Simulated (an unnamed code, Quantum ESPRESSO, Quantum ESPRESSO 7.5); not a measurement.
# W2CS2 MXene, 1 layer: capacitance across a vacuum gap

Wanted: the capacitance of W2CS2 MXene, 1 layer by the effective screening medium.

Calculated with Quantum ESPRESSO 7.5; plane-wave DFT, PBE, GBRV ultrasoft pseudopotentials (geometry by the unnamed code with PAW datasets; geometry under PBE).

## 1. The structure

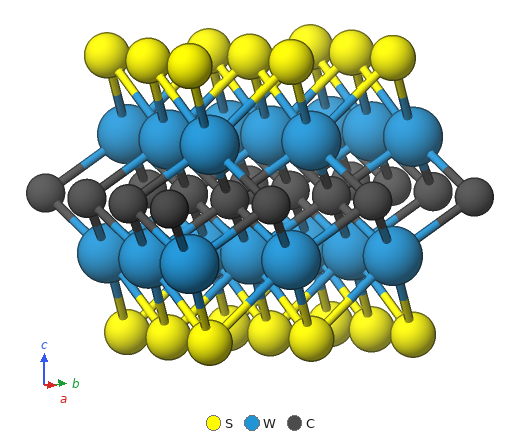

The starting structure, seen from the side, with the c axis up (sulfur yellow, tungsten blue, carbon dark grey). 3×3×1 cells are drawn. Some periodic images of atoms are drawn too.

The cell holds 5 atoms: 2 S, 2 W and 1 C. Cell: a = 3.125 Å, b = 3.125 Å, c = 21.950 Å, α = 90.0°, β = 90.0°, γ = 120.0°. It derives from W2CS2. Vacuum lies along c.

## 2. Geometry from the unnamed code

A relaxation in the unnamed code fixes the structure of this slab for the runs on it.

input.yaml reads:

```yaml
crystal:
  lattice:
    - [3.125408, 0.0, 0.0]
    - [-1.562704, 2.7066827252, 0.0]
    - [0.0, 0.0, 21.9500848989]
  atoms:
    - { symbol: S, position: [0.3333333333, 0.6666666667, 0.3644632828] }
    - { symbol: W, position: [0.6666666667, 0.3333333333, 0.4438178606] }
    - { symbol: C, position: [0.0, 0.0, 0.5] }
    - { symbol: W, position: [0.3333333333, 0.6666666667, 0.5561821394] }
    - { symbol: S, position: [0.6666666667, 0.3333333333, 0.6355367172] }
kpoints:
  mp_grid: { grid: [12, 12, 1] }
hamiltonian:
  xc: pbe
scf:
  occupations: { method: fermi_dirac, width: 0.05 }
  convergence: { dr2_threshold: 1.0e-08 }
efield:
  axis: 3
  dipole_correction: true
  ramp_position: 0.97
  ramp_width: 0.04
relax:
  f_tol: 0.01
  cell: { fix: [c, alpha, beta] }
output:
  write_potential: true
  write_density: true
  volumetric_format: npy
```

On the command line:

```console
$ dft run input.yaml --threads 4 --pin off --max-ram 8192MiB --backend cpu --events-out ev --progress --plain --runs-dir out
```

Numbers of over 12 decimals in the logs are rounded to 6 here.

Output:

```text
Warning: relax.cell: scf.convergence.dr2_threshold = 1e-8 eV is looser than the 5e-10 eV advised for a relaxation that steers and ends on the stress (1e-10 eV for each atom of the cell: 5). What an SCF threshold leaves in a stress goes as its square root, and in the free energy as the threshold itself, and one threshold admits the most on a small cell: [figures from the program's tests cut] Set scf.convergence.dr2_threshold to 5e-10 eV or tighter. The threshold is an SCF's pass mark: one that does not reach it within its budget of iterations ends unconverged, or closes short of it on a stop that the run arms, and scf.convergence.dr2_threshold's page says what that costs each kind of run
Engine: dft, aarch64-unknown-linux-gnu
Pseudopotentials: kind: paw
Pseudopotential: S, paw, valence charge 6, recommended cutoff 420 eV (normal), S.paw
Pseudopotential: W, paw, valence charge 14, recommended cutoff 420 eV (normal), W.paw
Pseudopotential: C, paw, valence charge 4, recommended cutoff 420 eV (normal), C.paw
Functional definition: PBE
  parameter kappa = 0.804
  parameter beta = 0.066725
  exchange = pbe_x(kappa = kappa, mu = beta*pi^2/3)
  correlation = pbe_c(beta = beta)
Crystal: 5 atoms, lattice volume = 185.686 Å³
Basis set: ecut = 420 eV, 3589 PW (Γ), exchange–correlation on 48×48×300 points (8 copies of the dense FFT grid, shifted against one another)
Bands: 27, of which v1, the nominal top of the filled ones, is band 22 counted from 1 (21 counted from 0)
Symmetry: 6 space group operations
k-points: 19 of 144 (time reversal used)
Non-local potential: S, projectors of the file, l = 0: 2, l = 1: 2, l = 2: 2
Non-local potential: W, projectors of the file, l = 0: 3, l = 1: 2, l = 2: 2, l = 3: 1
Non-local potential: C, projectors of the file, l = 0: 2, l = 1: 2, l = 2: 1
PAW form: soft (Blöchl's): semilocal exchange-correlation on the pseudo side does not see the compensation charge
PAW one-centre angular grid: S, 110 points (default); XC on 64 Gauss nodes
PAW one-centre angular grid: W, 590 points (default); XC on 64 Gauss nodes
PAW one-centre angular grid: C, 110 points (default); XC on 64 Gauss nodes
Initial density: superposition of atomic densities (neutral atoms: chi_scale 0, normalization atom), corrected by the library's trained network
Initial wavefunctions: pseudopotential atomic-orbital guess
Functional: x = pbe(κ = 0.804, μ = 0.219515), c = pbe(β = 0.066725)
SCF iter   1: F=—  HF=-22825.656762 eV  |F-HF|=—  |Δ(HF+E_count)|=         —  Δρ=4.34e-3  dr2=1.22e-1  ethr=1.77e-3  p=0.000 e·Å  D=3.43e-4 V/Å  ΔV_dip=-0.01 eV  dr2_dipole=5.63e-6  V_vac-E_F(+/−)=4.90/4.91 eV  ⟨swp⟩=8.9  Hψ=3099  notcnv=0
efield: sawtooth ramp at fractional position 0.9700 (set: `efield.ramp_position`, or a place that a band, a saddle search or an elastic batch's reference lends), width 0.0400; the density the first Hamiltonian is built on has a dipole p = 0.000 e·Å; the dipole correction subtracts the counter field D = 3.43e-4 V/Å, which shifts the + side's vacuum level by -0.01 eV against the − side's; the planar-averaged density in the ramp window peaks in size at 4.4e-5 e/Å³
preconditioner: auto → LDOS  [metal: Δε(μ)=0.094 eV  Ē_g=7.710 eV  σ=0.050 eV  W_gap=0.38  n_scr=14 (ndim 8)  ℏωp=14.4 eV  f_vac=0.576  D(μ)=3.06/eV (n_scr^D=12)  β→1.0]
SCF iter   2: F=—  HF=-22825.650069 eV  |F-HF|=—  |Δ(HF+E_count)|=   6.69e-3  Δρ=2.32e-3  dr2=2.61e-2  ethr=2.77e-4  p=0.000 e·Å  D=1.68e-5 V/Å  ΔV_dip=-0.00 eV  dr2_dipole=1.50e-6  V_vac-E_F(+/−)=4.91/4.91 eV  ⟨swp⟩=3.3  Hψ=973  notcnv=0  defer=1
SCF iter   3: F=—  HF=-22825.647342 eV  |F-HF|=—  |Δ(HF+E_count)|=   2.73e-3  Δρ=2.51e-4  dr2=3.20e-4  ethr=5.92e-5  p=0.000 e·Å  D=3.01e-5 V/Å  ΔV_dip=-0.00 eV  dr2_dipole=2.67e-7  V_vac-E_F(+/−)=4.89/4.89 eV  ⟨swp⟩=2.5  Hψ=767  notcnv=0  defer=1
SCF iter   4: F=—  HF=-22825.647415 eV  |F-HF|=—  |Δ(HF+E_count)|=   7.34e-5  Δρ=5.51e-5  dr2=4.13e-6  ethr=7.26e-7  p=-0.000 e·Å  D=-1.79e-6 V/Å  ΔV_dip=0.00 eV  dr2_dipole=5.23e-14  V_vac-E_F(+/−)=4.89/4.89 eV  ⟨swp⟩=3.3  Hψ=1123  notcnv=0  defer=1
SCF iter   5: F=—  HF=-22825.647310 eV  |F-HF|=—  |Δ(HF+E_count)|=   1.05e-4  Δρ=2.23e-5  dr2=1.00e-6  ethr=9.39e-9  p=0.000 e·Å  D=1.50e-6 V/Å  ΔV_dip=-0.00 eV  dr2_dipole=1.03e-9  V_vac-E_F(+/−)=4.89/4.89 eV  ⟨swp⟩=3.3  Hψ=1194  notcnv=0  defer=1
SCF iter   6: F=—  HF=-22825.647310 eV  |F-HF|=—  |Δ(HF+E_count)|=   8.80e-8  Δρ=3.40e-6  dr2=1.68e-8  ethr=2.27e-9  p=-0.000 e·Å  D=-2.87e-7 V/Å  ΔV_dip=0.00 eV  dr2_dipole=7.69e-12  V_vac-E_F(+/−)=4.89/4.89 eV  ⟨swp⟩=2.2  Hψ=923  notcnv=0  defer=1
SCF iter   7: F=-22825.647310 eV  HF=-22825.647310 eV  |F-HF|=7.71e-9  |Δ(HF+E_count)|=   2.94e-8  Δρ=8.41e-7  dr2=1.11e-9  ethr=2.27e-11  p=0.000 e·Å  D=4.27e-7 V/Å  ΔV_dip=-0.00 eV  dr2_dipole=1.15e-11  V_vac-E_F(+/−)=4.89/4.89 eV  ⟨swp⟩=11.7  Hψ=4249  notcnv=0
SCF 1 converged in 7 iterations: F = -22825.647310 eV  dr2 = 1.11e-9
  greatest PAW one-centre occupation: 1.000 electrons in one spin orbital (limit 2), on the W atom at site 3 (counted from 0), in its partial waves of l = 0
relax step   1: F+E_penalty+E_count = -22825.64731039 eV  Δ(F+E_penalty+E_count) = +0.000e0 eV  max|allowed force component| = 1.183e0 eV/Å  Δτ_max = 0.0000 Å  P = -1.801 GPa  Ω = 185.686 Å³  fix = [c, alpha, beta]  reactions: c -5.948 GPa  (7 SCF iters, accepted)
Crystal: 5 atoms, lattice volume = 192.465 Å³
Basis set: ecut = 420 eV, 3781 PW (Γ), exchange–correlation on 48×48×300 points (8 copies of the dense FFT grid, shifted against one another)
Initial density: handed on by an earlier stage of this run
Initial wavefunctions: those handed on with the density
iter 1 solved again at ethr=2.45e-4 eV; its pass at ethr=3.10e-3 eV (dr2=1.08e-1 eV) is discarded
SCF iter   1: F=—  HF=-22826.016056 eV  |F-HF|=—  |Δ(HF+E_count)|=         —  Δρ=7.88e-3  dr2=1.11e-1  ethr=2.45e-4  p=0.000 e·Å  D=4.21e-7 V/Å  ΔV_dip=-0.00 eV  dr2_dipole=5.39e-12  V_vac-E_F(+/−)=4.84/4.84 eV  ⟨swp⟩=1.9  Hψ=3751  notcnv=0
efield: sawtooth ramp at fractional position 0.9700 (set: `efield.ramp_position`, or a place that a band, a saddle search or an elastic batch's reference lends), width 0.0400; the density the first Hamiltonian is built on has a dipole p = 0.000 e·Å; the dipole correction subtracts the counter field D = 4.21e-7 V/Å, which shifts the + side's vacuum level by -0.00 eV against the − side's; the planar-averaged density in the ramp window peaks in size at 2.1e-6 e/Å³
[...]
SCF iter   8: F=-22825.952810 eV  HF=-22825.952810 eV  |F-HF|=1.51e-8  |Δ(HF+E_count)|=   7.39e-8  Δρ=8.54e-7  dr2=9.88e-10  ethr=2.27e-11  p=0.000 e·Å  D=4.25e-7 V/Å  ΔV_dip=-0.00 eV  dr2_dipole=2.84e-11  V_vac-E_F(+/−)=5.30/5.30 eV  ⟨swp⟩=11.2  Hψ=4175  notcnv=0
SCF 3 converged in 8 iterations: F = -22825.952810 eV  dr2 = 9.88e-10
relax step   3: F+E_penalty+E_count = -22825.95280958 eV  Δ(F+E_penalty+E_count) = +4.997e-2 eV  max|allowed force component| = 1.935e0 eV/Å  Δτ_max = 0.1958 Å  P = +4.548 GPa  Ω = 201.950 Å³  energy of the carried Pulay correction = -4.294e-3 eV  fix = [c, alpha, beta]  (8 SCF iters, rejected (line search))
[...]
relax step   4: F+E_penalty+E_count = -22826.17686899 eV  Δ(F+E_penalty+E_count) = -1.741e-1 eV  max|allowed force component| = 1.220e-1 eV/Å  Δτ_max = 0.0940 Å  P = +0.559 GPa  Ω = 201.529 Å³  energy of the carried Pulay correction = -4.188e-3 eV  fix = [c, alpha, beta]  reactions: c +0.337 GPa  (8 SCF iters, accepted)
[...]
relax step   5: F+E_penalty+E_count = -22826.18017751 eV  Δ(F+E_penalty+E_count) = -3.309e-3 eV  max|allowed force component| = 3.633e-2 eV/Å  Δτ_max = 0.0069 Å  P = +0.192 GPa  Ω = 203.075 Å³  energy of the carried Pulay correction = -4.578e-3 eV  fix = [c, alpha, beta]  reactions: c +0.177 GPa  (6 SCF iters, accepted)
[...]
relax step   6: F+E_penalty+E_count = -22826.18039263 eV  Δ(F+E_penalty+E_count) = -2.151e-4 eV  max|allowed force component| = 5.876e-3 eV/Å  Δτ_max = 0.0025 Å  P = -0.027 GPa  Ω = 203.440 Å³  energy of the carried Pulay correction = -4.670e-3 eV  fix = [c, alpha, beta]  reactions: c -0.049 GPa  (5 SCF iters, accepted)
Initial wavefunctions: pseudopotential atomic-orbital guess (no wavefunctions were taken with the density)
iter 1 solved again at ethr=1.84e-7 eV; its pass at ethr=3.10e-3 eV (dr2=8.09e-5 eV) is discarded
SCF iter   1: F=—  HF=-22826.187034 eV  |F-HF|=—  |Δ(HF+E_count)|=         —  Δρ=2.33e-4  dr2=1.73e-5  ethr=1.84e-7  p=0.000 e·Å  D=2.49e-7 V/Å  ΔV_dip=-0.00 eV  dr2_dipole=8.08e-13  V_vac-E_F(+/−)=5.08/5.08 eV  ⟨swp⟩=4.8  Hψ=4745  notcnv=0
efield: sawtooth ramp at fractional position 0.9700 (set: `efield.ramp_position`, or a place that a band, a saddle search or an elastic batch's reference lends), width 0.0400; the density the first Hamiltonian is built on has a dipole p = 0.000 e·Å; the dipole correction subtracts the counter field D = 2.49e-7 V/Å, which shifts the + side's vacuum level by -0.00 eV against the − side's; the planar-averaged density in the ramp window peaks in size at 2.5e-6 e/Å³
preconditioner: auto → LDOS  [insulator: Δε(μ)=0.135 eV  Ē_g=7.805 eV  σ=0.050 eV  W_gap=0.57  n_scr=14 (ndim 8)  ℏωp=13.8 eV  f_vac=0.606  D(μ)=2.08/eV (n_scr^D=8)  ε∞_Penn≈4.1  β→1.0]
SCF iter   2: F=—  HF=-22826.187612 eV  |F-HF|=—  |Δ(HF+E_count)|=   5.78e-4  Δρ=5.09e-5  dr2=6.10e-6  ethr=3.94e-8  p=0.000 e·Å  D=8.60e-7 V/Å  ΔV_dip=-0.00 eV  dr2_dipole=1.56e-10  V_vac-E_F(+/−)=5.08/5.08 eV  ⟨swp⟩=3.4  Hψ=1200  notcnv=0
SCF iter   3: F=—  HF=-22826.187497 eV  |F-HF|=—  |Δ(HF+E_count)|=   1.15e-4  Δρ=1.26e-5  dr2=3.37e-7  ethr=1.39e-8  p=0.000 e·Å  D=1.77e-7 V/Å  ΔV_dip=-0.00 eV  dr2_dipole=8.36e-14  V_vac-E_F(+/−)=5.08/5.08 eV  ⟨swp⟩=2.0  Hψ=778  notcnv=0
SCF iter   4: F=-22826.187500 eV  HF=-22826.187500 eV  |F-HF|=1.83e-7  |Δ(HF+E_count)|=   2.43e-6  Δρ=2.04e-6  dr2=7.89e-9  ethr=2.27e-11  p=0.000 e·Å  D=1.88e-7 V/Å  ΔV_dip=-0.00 eV  dr2_dipole=8.45e-14  V_vac-E_F(+/−)=5.08/5.08 eV  ⟨swp⟩=13.2  Hψ=5075  notcnv=0
SCF 7 converged in 4 iterations: F = -22826.187500 eV  dr2 = 7.89e-9
relax step   7: F+E_penalty+E_count = -22826.18749980 eV  Δ(F+E_penalty+E_count) = -7.107e-3 eV  max|allowed force component| = 6.514e-3 eV/Å  Δτ_max = 0.0000 Å  P = +0.004 GPa  Ω = 203.440 Å³  fix = [c, alpha, beta]  reactions: c -0.037 GPa  stress off target by 2.43e-2 GPa on what of the cell is left free  SCF on the basis re-selected at this cell (its energy is not comparable with the rows above)  (4 SCF iters)
basis re-selected at this cell: Δ(F+E_penalty+E_count) = -7.107e-3 eV, ΔP = +0.031 GPa vs the last step (what re-selecting the basis moved, of the pressure what is left beyond the Pulay correction that the steps carried, after the strain that the cell walked since its last selection, with what the two solves' SCF thresholds leave and, on support functions, any second-order correction that the steps lacked; it is no m [...]
WARN: The input density's exchange-correlation potential varies sharply where the density is thin. Do not read a vacuum level from v_tot or v_xc, or from such a field of the output density. On a cell that repeats whose density bears no net charge and no dipole along the vacuum's axis use v_es (v_loc + v_h of the components); under efield.dipole_correction with no amplitude use v_es + v_field, which holds any external [...]
SCF converged after 4 iterations
Free energy (F): -22826.187500 eV
Harris-Foulkes:  -22826.187500 eV  (|F-HF|=1.83e-7)
Internal energy: -22826.170487 eV  (E = F + TS)
E sigma→0 (E₀):  -22826.178993 eV
Entropy (-TS):   -0.017013 eV (-3.403 meV/atom)
Fermi energy:    2.141819 eV
Dipole field:    D = 0.000001 V/Å  (p = 0.000001 e·Å, saw-weighted, corrected)
Work function:   Φ+ = 5.0776 eV   Φ− = 5.0776 eV
Levels:          The Fermi level and band energies are counted from a zero that moves with the ramp; work functions are not
--- Per-component energies (eV) ---
  E_band       = -853.636272
  E_kinetic    = 1205.040607
  E_local      = -38761.139025  (includes V_loc(G=0)·N_el)
  E_nonlocal   = 83.801382
  E_hartree    = 18798.946882
  E_xc         = -776.936971
  E_vxc        = -713.071377  (∫ρ·V_xc dr)
  E_paw        = -18424.300254  (= ΣΔE_a)
  E_vpaw       = -266.169058  (= ΣTr[D̂ρ^β])
  E_aug_tail   = -0.000123  (compensation charges beyond the density's cutoff)
  E_efield     = 0.000000  (sawtooth field / dipole correction)
  E_vefield    = -0.000006  (∫n·V_field dr)
  E_ewald      = 15048.417015
  E_smearing   = -0.017013  (= −TS)
  E_closure    = 0.000000  (closes the sum)
  Σ components = -22826.187500   (vs F -22826.187500, Δ=0.00e0)
--- Forces (eV/Å), atoms counted from 1 ---
  atom   1  S      0.00000000     0.00000000     0.00651380
  atom   2  W     -0.00000000    -0.00000000     0.00552741
  atom   3  C     -0.00000000    -0.00000000    -0.00000074
  atom   4  W      0.00000000     0.00000000    -0.00552695
  atom   5  S     -0.00000000    -0.00000000    -0.00651366
  max |Σ_I F_I| component: 1.49e-7 eV/Å
--- Stress (GPa, compression-positive) ---
        0.024334       0.000000       0.000000
        0.000000       0.024334       0.000000
        0.000000       0.000000      -0.036923
  P = ⅓ Tr σ = 0.0039 GPa (0.039 kbar)
--- Band table (eV; the first three rows and the last of 19) ---
  k-point 0: bands = [... 18 lower, -0.3943, -0.3943, 1.1389, 1.4468, 1.4468, 2.8740, 2.8740, 3.2297, ... 1 higher]
  k-point 1: bands = [... 18 lower, -0.6148, -0.1798, 0.6215, 1.4978, 1.7547, 2.9023, 3.0570, 3.6352, ... 1 higher]
  k-point 2: bands = [... 18 lower, -0.5977, -0.2847, -0.0458, 1.4734, 2.0467, 3.0532, 3.6162, 3.6233, ... 1 higher]
  k-point 18: bands = [... 18 lower, -2.0389, -2.0389, 1.3821, 1.3821, 1.6594, 3.7494, 3.7494, 4.5727, ... 1 higher]
--- Relaxed structure (6 steps of the walk, 5 accepted, 1 SCFs on fresh bases) ---
  F+E_penalty+E_count = -22826.18749980 eV   max|allowed force component| = 6.514e-3 eV/Å   (the final SCF, on the basis selected at the relaxed cell)
  cell:  # Å, volume = 203.4402 Å³
    - [3.271410, 0.0, 0]
    - [-1.635705, 2.833124, 0]
    - [0, 0, 21.9500848989]
  atoms:
    - { symbol: S, position: [0.333333, 0.666667, 0.377789] }
    - { symbol: W, position: [0.666667, 0.333333, 0.451460] }
    - { symbol: C, position: [0, 0, 0.500000] }
    - { symbol: W, position: [0.333333, 0.666667, 0.548540] }
    - { symbol: S, position: [0.666667, 0.333333, 0.622211] }
```

Elapsed: 14 s, on 4 threads of Arm Neoverse V2, shared host; peak memory 0.52 GiB; 50 s of CPU time.

Step by step:

| step | energy less that of the first step (eV) | largest force component (eV/Å) | pressure (GPa) | volume (Å³) |
| --- | --- | --- | --- | --- |
| 1 | 0.0000 | 1.1826 | -1.80 | 185.69 |
| 2 | -0.3555 | 1.5258 | 1.10 | 192.46 |
| 3 | -0.3055 | 1.9351 | 4.55 | 201.95 |
| 4 | -0.5296 | 0.1220 | 0.56 | 201.53 |
| 5 | -0.5329 | 0.0363 | 0.19 | 203.07 |
| 6 | -0.5331 | 0.0059 | -0.03 | 203.44 |
| 7* | -0.5402 | 0.0065 | 0.00 | 203.44 |

Relaxation steps marked * repeat the geometry before them on a plane-wave basis chosen anew for their cell, so energy and pressure can jump there. Relaxation step 3 was tried and not accepted.

Forces are held to the 6 operations that the run works with; a distortion that breaks them can't arise in this run.

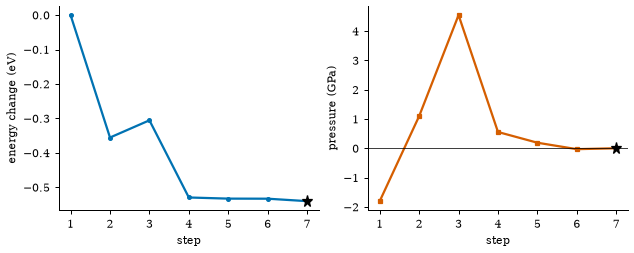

Energy and pressure along the relaxation. Stars mark steps on a basis chosen anew.

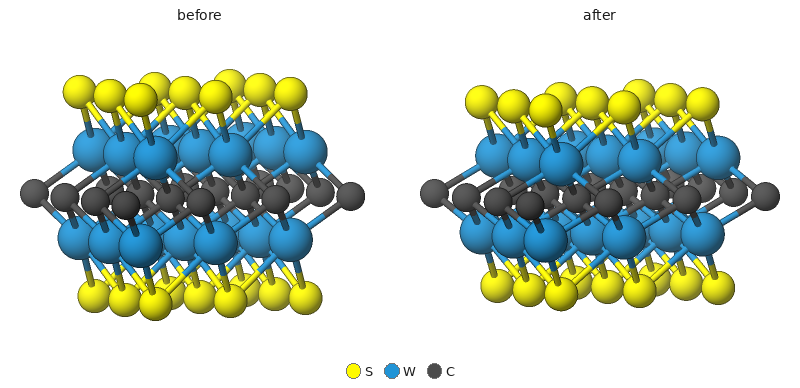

The structure before and after the relaxation, drawn at the same scale.

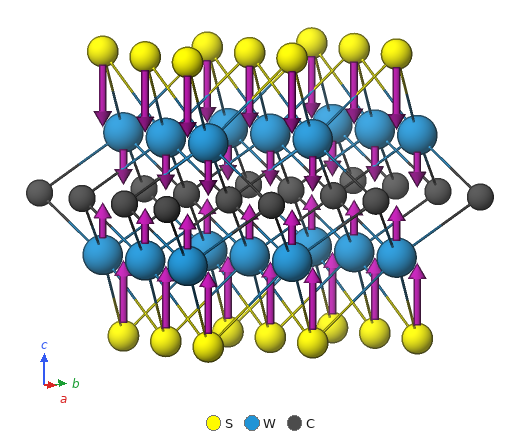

Displacements in the relaxation, exaggerated, measured against the changing cell; the longest in the cell stands for 0.29 Å. 3×3×1 cells are drawn. Some periodic images of atoms are drawn too.

| cell as run | before | after | change |
| --- | --- | --- | --- |
| a (Å) | 3.125 | 3.271 | +4.7 % |
| b (Å) | 3.125 | 3.271 | +4.7 % |

The atoms that moved most (Å, along periodic axes as changes of fractional coordinates times the final cell, across vacuum about the mean position):

| atom | dx | dy | dz | length |
| --- | --- | --- | --- | --- |
| S5 | 0.000 | 0.000 | -0.293 | 0.293 |
| S1 | 0.000 | 0.000 | 0.293 | 0.293 |
| W4 | 0.000 | 0.000 | -0.168 | 0.168 |
| W2 | 0.000 | 0.000 | 0.168 | 0.168 |

Final coordinates:

```xyz
5
Lattice="3.2714 0.0000 0.0000 -1.6357 2.8331 0.0000 0.0000 0.0000 21.9501" Properties=species:S:1:pos:R:3
S     0.0000    1.8887    8.2925
W     1.6357    0.9444    9.9096
C     0.0000    0.0000   10.9750
W     0.0000    1.8887   12.0405
S     1.6357    0.9444   13.6576
```

Read from the output:

```
free energy                     : -22826.1875 eV
energy at zero smearing         : -22826.1790 eV
smearing term TS                : 0.01701 eV
Fermi energy                    : 2.142 eV
symmetry operations             : 6
work function of the upper face : 5.078 eV
work function of the lower face : 5.078 eV
dipole along the normal         : 6.48e-7 e·Å
```

[end of part 1 of 6]

[Logs are printed without paths, hosts, clocks, repeated set-up lines and the standing remarks that a program may print on its own settings, such as how far it seeks lower states.]

[Hosts, paths, dates, database ids (printed as entryN), source tags and the programs' standing remarks are cut or masked in the printed files.]

[Maps of the electrostatic potential energy from the unnamed code leave out the sawtooth potential of an applied field or a dipole correction, so their vacuum need not be flat; planar profiles and work functions include it.]
